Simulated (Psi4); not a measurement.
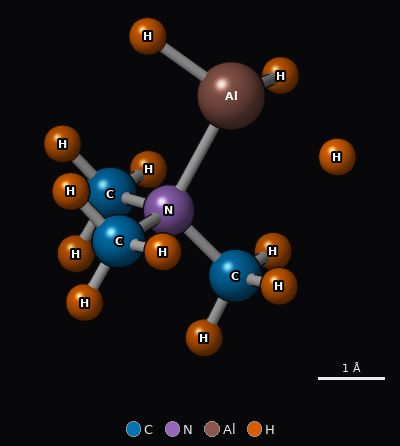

*The structure (ball-and-stick view, seen at a tilt). Sticks mark near contacts.*

**Single-point calculation of C₃H₁₂AlN (part 1 of 2)**

- system: C₃H₁₂AlN
- method: M06-2X/def2-SVP, UKS (Psi4 1.11)

Input file (calc.inp):
```
memory 1600 MB

molecule {
  C
  N 1 1.467098
  C 2 1.467106 1 110.13121
  C 2 1.467105 1 110.13158 3 -121.64072
  Al 2 2.053259 1 108.79691 3 119.1797
  H 1 1.090076 2 109.23115 4 178.6189
  H 1 1.096123 6 109.4884 2 -121.29489
  H 1 1.090086 6 108.73449 7 -119.58245
  H 3 1.090078 2 109.2323 1 178.61368
  H 3 1.090083 9 108.73413 2 119.13471
  H 3 1.096133 9 109.48275 10 119.57532
  H 4 1.090081 2 109.233 1 -178.55378
  H 4 1.096127 12 109.48232 2 121.29024
  H 4 1.09007 12 108.73426 13 119.57641
  H 5 2.8905 2 99.82559 1 -59.93386
  H 5 1.605847 2 99.82457 1 60.06739
  H 5 1.605837 16 117.14632 14 -80.02408
  units angstrom
  symmetry c1
}

set basis def2-SVP
set reference uks
set guess_mix true

set reference uhf
set stability_analysis follow
set max_attempts 5
energy("scf")
set reference uks
set stability_analysis none
set guess read
set guess_mix false

e, wfn = energy("m06-2x", return_wfn=True)
```

Hardware: 1 thread of AMD EPYC (Zen 3), 176 GiB of memory available, shared host.

Launch command:
```bash
psi4 -n 1 calc.inp calc.out
```

The program's output:
```
Psi4 1.11 release

   => Loading Basis Set <=

    Name: DEF2-SVP
    Role: ORBITAL
    Keyword: BASIS

         ---------------------------------------------------------
                                   SCF
                              UHF Reference
                        1 Threads,   1525 MiB Core
         ---------------------------------------------------------

  ==> Geometry <==

    Molecular point group: c1
    Full point group: C1

    Geometry (in Angstrom), charge = 0, multiplicity = 1:

       Center              X                  Y                   Z               Mass
    ------------   -----------------  -----------------  -----------------  -----------------
         C           -0.382246269207    -0.199256658922    -1.606173076326    12.000000000000
         N           -0.382246269207    -0.199256658922    -0.139075076326    14.003074004430
         C           -0.382246269207    -1.576732627968     0.365860533368    12.000000000000
         C           -1.554962815295     0.523352763915     0.365869084532    12.000000000000
         AL           1.314833456424     0.748420210754     0.522515035915    26.981538530000
         H            0.506766731529    -0.717913768504    -1.965222338933     1.007825032230
         H           -1.278139297454    -0.698849862454    -1.992525174874     1.007825032230
         H           -0.356277563472     0.829670309528    -1.965230742050     1.007825032230
         H           -0.357345324126    -1.559734848653     1.455521519416     1.007825032230
         H            0.507203213924    -2.092226433669     0.003332327390     1.007825032230
         H           -1.277682665169    -2.111697553335     0.028942526871     1.007825032230
         H           -1.526877687976     0.536559242196     1.455508199613     1.007825032230
         H           -2.480142922175     0.041047402349     0.029836782265     1.007825032230
         H           -1.527764461592     1.550704445353     0.002466584400     1.007825032230
         H            3.325704501683    -0.951832433290    -0.669344366766     1.007825032230
         H            1.094877448838     2.196142971309    -0.136622848528     1.007825032230
         H            1.097316800919     0.624860208646     2.108747018012     1.007825032230

  Running in c1 symmetry.

  Rotational constants: A =      0.14639  B =      0.09189  C =      0.08922 [cm^-1]
  Rotational constants: A =   4388.79572  B =   2754.80707  C =   2674.67907 [MHz]
  Nuclear repulsion =  250.384710067763564

  Charge       = 0
  Multiplicity = 1
  Electrons    = 50
  Nalpha       = 25
  Nbeta        = 25

  ==> Algorithm <==

  SCF Algorithm Type is DF.
  DIIS enabled.
  MOM disabled.
  Fractional occupation disabled.
  Guess Type is SAD.
  Energy threshold   = 1.00e-06
  Density threshold  = 1.00e-06
  Integral threshold = 1.00e-12

  ==> Primary Basis <==

  Basis Set: DEF2-SVP
    Blend: DEF2-SVP
    Number of shells: 68
    Number of basis functions: 134
    Number of Cartesian functions: 139
    Spherical Harmonics?: true
    Max angular momentum: 2

   => Loading Basis Set <=

    Name: (DEF2-SVP AUX)
    Role: JKFIT
    Keyword: DF_BASIS_SCF

  ==> Integral Setup <==

  DFHelper Memory: AOs need 0.092 GiB; user supplied 1.118 GiB.
  SCF_SUBTYPE=INCORE selected. In-core MEM_DF algorithm will be used.
  Using in-core AOs.

  ==> MemDFJK: Density-Fitted J/K Matrices <==

    J tasked:                   Yes
    K tasked:                   Yes
    wK tasked:                   No
    Memory [MiB]:              1144
    Algorithm:                 Core
    Schwarz Cutoff:           1E-12
    Mask sparsity (%):       1.5705
    Fitting Condition:        1E-10

   => Auxiliary Basis Set <=

  Basis Set: (DEF2-SVP AUX)
    Blend: DEF2-UNIVERSAL-JKFIT
    Number of shells: 210
    Number of basis functions: 646
    Number of Cartesian functions: 755
    Spherical Harmonics?: true
    Max angular momentum: 4

  Minimum eigenvalue in the overlap matrix is 6.4763622977E-03.
  Reciprocal condition number of the overlap matrix is 9.0704242196E-04.
    Using symmetric orthogonalization.

  ==> Pre-Iterations <==

  SCF Guess: Superposition of Atomic Densities via on-the-fly atomic UHF (no occupation information).

   -------------------------
    Irrep   Nso     Nmo
   -------------------------
     A        134     134
   -------------------------
    Total     134     134
   -------------------------

  ==> Iterations <==

                           Total Energy        Delta E     RMS |[F,P]|

   @DF-UHF iter SAD:  -416.00820516830987   -4.16008e+02   0.00000e+00
  Mixing beta HOMO/LUMO orbitals (25,26)
   @DF-UHF iter   1:  -416.53845542091142   -5.30250e-01   2.62445e-03 ADIIS/DIIS
   @DF-UHF iter   2:  -416.52115461975831    1.73008e-02   1.82285e-03 ADIIS/DIIS
   @DF-UHF iter   3:  -416.63615974353741   -1.15005e-01   5.76102e-04 ADIIS/DIIS
   @DF-UHF iter   4:  -416.64722242906794   -1.10627e-02   2.16420e-04 ADIIS/DIIS
   @DF-UHF iter   5:  -416.64885695976568   -1.63453e-03   7.49349e-05 DIIS
   @DF-UHF iter   6:  -416.64913375017454   -2.76790e-04   3.95331e-05 DIIS
   @DF-UHF iter   7:  -416.64923628233817   -1.02532e-04   2.44324e-05 DIIS
   @DF-UHF iter   8:  -416.64928418180580   -4.78995e-05   1.40684e-05 DIIS
   @DF-UHF iter   9:  -416.64930316222791   -1.89804e-05   6.44669e-06 DIIS
   @DF-UHF iter  10:  -416.64930768373085   -4.52150e-06   3.36847e-06 DIIS
   @DF-UHF iter  11:  -416.64930907015417   -1.38642e-06   1.22670e-06 DIIS
   @DF-UHF iter  12:  -416.64930920897041   -1.38816e-07   3.91066e-07 DIIS
  Energy and wave function converged.

    Wavefunction stable under totally symmetric rotations.
    Lowest totally symmetric eigenvalue: 0.088110
    Lowest UHF->UHF stability eigenvalues:
       A 0.088110

    Stability analysis over.

  ==> Post-Iterations <==

   @Spin Contamination Metric:   5.715709511E-01
   @S^2 Expected:                0.000000000E+00
   @S^2 Observed:                5.715709511E-01
   @S   Expected:                0.000000000E+00
   @S   Observed:                0.000000000E+00

    Orbital Energies [Eh]
    ---------------------

    Alpha Occupied:

       1A    -58.437459     2A    -15.639748     3A    -11.295487
       4A    -11.293440     5A    -11.293429     6A     -4.869049
       7A     -3.188836     8A     -3.185397     9A     -3.183900
      10A     -1.291922    11A     -0.995913    12A     -0.994965
      13A     -0.858324    14A     -0.727962    15A     -0.686453
      16A     -0.686234    17A     -0.600124    18A     -0.599491
      19A     -0.564516    20A     -0.555207    21A     -0.555005
      22A     -0.527344    23A     -0.452324    24A     -0.401059
      25A     -0.249105

    Alpha Virtual:

      26A      0.101004    27A      0.136588    28A      0.163922
      29A      0.177877    30A      0.208861    31A      0.212944
      32A      0.215299    33A      0.227235    34A      0.243281
      35A      0.254292    36A      0.269285    37A      0.270398
      38A      0.287975    39A      0.300291    40A      0.304004
      41A      0.362884    42A      0.364496    43A      0.456343
      44A      0.490251    45A      0.532407    46A      0.538768
      47A      0.564401    48A      0.570515    49A      0.586633
      50A      0.677376    51A      0.696427    52A      0.702040
      53A      0.753690    54A      0.773652    55A      0.774568
      56A      0.802806    57A      0.825196    58A      0.834475
      59A      0.836514    60A      0.845471    61A      0.864874
      62A      0.873069    63A      0.876204    64A      0.891508
      65A      0.904376    66A      0.911806    67A      0.915839
      68A      0.950749    69A      0.954033    70A      1.022718
      71A      1.056262    72A      1.056313    73A      1.121020
      74A      1.167702    75A      1.176651    76A      1.329105
      77A      1.342113    78A      1.398191    79A      1.399053
      80A      1.519223    81A      1.607316    82A      1.708362
      83A      1.719204    84A      1.762004    85A      1.763988
      86A      1.772319    87A      1.774875    88A      1.796272
      89A      1.811774    90A      1.848180    91A      1.871811
      92A      1.883824    93A      1.895750    94A      1.929022
      95A      1.946218    96A      1.961142    97A      2.016695
      98A      2.041261    99A      2.041694   100A      2.064084
     101A      2.096594   102A      2.096834   103A      2.115133
     104A      2.116648   105A      2.141330   106A      2.243212
     107A      2.271209   108A      2.271991   109A      2.300303
     110A      2.325289   111A      2.431357   112A      2.432211
     113A      2.474008   114A      2.499488   115A      2.569817
     116A      2.573602   117A      2.659617   118A      2.712531
     119A      2.714594   120A      2.716730   121A      2.947251
     122A      2.948668   123A      2.970824   124A      3.025511
     125A      3.027159   126A      3.161479   127A      3.203802
     128A      3.207774   129A      3.208496   130A      3.279435
     131A      3.414810   132A      3.414962   133A      3.484374
     134A      3.486327

    Beta Occupied:

       1A    -58.434545     2A    -15.639416     3A    -11.295408
       4A    -11.293296     5A    -11.293284     6A     -4.863920
       7A     -3.183444     8A     -3.181963     9A     -3.178529
      10A     -1.291077    11A     -0.995229    12A     -0.994530
      13A     -0.857509    14A     -0.724820    15A     -0.685794
      16A     -0.685603    17A     -0.599301    18A     -0.599005
      19A     -0.564125    20A     -0.555010    21A     -0.554564
      22A     -0.514291    23A     -0.445742    24A     -0.406869
      25A     -0.393232

    Beta Virtual:

      26A      0.104455    27A      0.140019    28A      0.170606
      29A      0.198805    30A      0.209141    31A      0.217752
      32A      0.218918    33A      0.225373    34A      0.251908
      35A      0.256672    36A      0.269733    37A      0.271731
      38A      0.296039    39A      0.304142    40A      0.304787
      41A      0.363270    42A      0.365197    43A      0.460754
      44A      0.511161    45A      0.544352    46A      0.550007
      47A      0.565740    48A      0.575380    49A      0.603293
      50A      0.684453    51A      0.698281    52A      0.717237
      53A      0.733923    54A      0.763337    55A      0.776326
      56A      0.784100    57A      0.816082    58A      0.825403
      59A      0.837160    60A      0.837412    61A      0.864654
      62A      0.873424    63A      0.877952    64A      0.879357
      65A      0.904972    66A      0.911612    67A      0.916019
      68A      0.951402    69A      0.954267    70A      1.028180
      71A      1.057032    72A      1.060573    73A      1.123893
      74A      1.170018    75A      1.178987    76A      1.330484
      77A      1.343600    78A      1.398445    79A      1.399663
      80A      1.519414    81A      1.608573    82A      1.695726
      83A      1.699770    84A      1.714330    85A      1.720716
      86A      1.758061    87A      1.763829    88A      1.772627
      89A      1.777617    90A      1.792993    91A      1.874251
      92A      1.877019    93A      1.896048    94A      1.929349
      95A      1.948146    96A      1.964887    97A      2.017077
      98A      2.041223    99A      2.041917   100A      2.064161
     101A      2.097036   102A      2.097251   103A      2.115431
     104A      2.117010   105A      2.141492   106A      2.245277
     107A      2.271435   108A      2.272324   109A      2.300398
     110A      2.327862   111A      2.431509   112A      2.432381
     113A      2.476902   114A      2.499857   115A      2.570060
     116A      2.573974   117A      2.659840   118A      2.712769
     119A      2.714744   120A      2.716936   121A      2.947564
     122A      2.948842   123A      2.971057   124A      3.025708
     125A      3.027343   126A      3.161909   127A      3.203936
     128A      3.207998   129A      3.208629   130A      3.279646
     131A      3.414995   132A      3.415173   133A      3.484692
     134A      3.486598

    Final Occupation by Irrep:
              A
    DOCC [    25 ]
    SOCC [     0 ]
    NA   [    25 ]
    NB   [    25 ]

  @DF-UHF Final Energy:  -416.64930920897041

   => Energetics <=

    Nuclear Repulsion Energy =            250.3847100677635638
    One-Electron Energy =               -1067.7049670611431793
    Two-Electron Energy =                 400.6709477844092362
    Total Energy =                       -416.6493092089704078

  UHF NO Occupations:
  HONO-2 :   23  A 1.9999674
  HONO-1 :   24  A 1.9996817
  HONO-0 :   25  A 1.6551274
  LUNO+0 :   26  A 0.3448726
  LUNO+1 :   27  A 0.0003183
  LUNO+2 :   28  A 0.0000326
  LUNO+3 :   29  A 0.0000230

Computation Completed

Properties will be evaluated at   0.000000,   0.000000,   0.000000 [a0]

Properties computed using the SCF density matrix

 Multipole Moments:

 ------------------------------------------------------------------------------------
     Multipole            Electronic (a.u.)      Nuclear  (a.u.)        Total (a.u.)
 ------------------------------------------------------------------------------------

 L = 1.  Multiply by 2.5417464519 to convert [e a0] to [Debye]
 Dipole X            :          1.0219511           -3.3485612           -2.3266102
 Dipole Y            :          2.1502765           -2.8996399           -0.7493634
 Dipole Z            :          1.5037385           -2.0259401           -0.5222016
 Magnitude           :                                                    2.4994709

 ------------------------------------------------------------------------------------

	total time  =         14 seconds =       0.23 minutes

   => Loading Basis Set <=

    Name: DEF2-SVP
    Role: ORBITAL
    Keyword: BASIS

         ---------------------------------------------------------
                                   SCF
                              UKS Reference
                        1 Threads,   1525 MiB Core
         ---------------------------------------------------------

  ==> Geometry <==

    Molecular point group: c1
    Full point group: C1

    Geometry (in Angstrom), charge = 0, multiplicity = 1:
```

Timing: the Psi4 run behind this (17 atoms in its input) took 2.4 min on one thread of AMD EPYC 7R43 (Zen 3). The machine was shared with other jobs, which can slow a run.
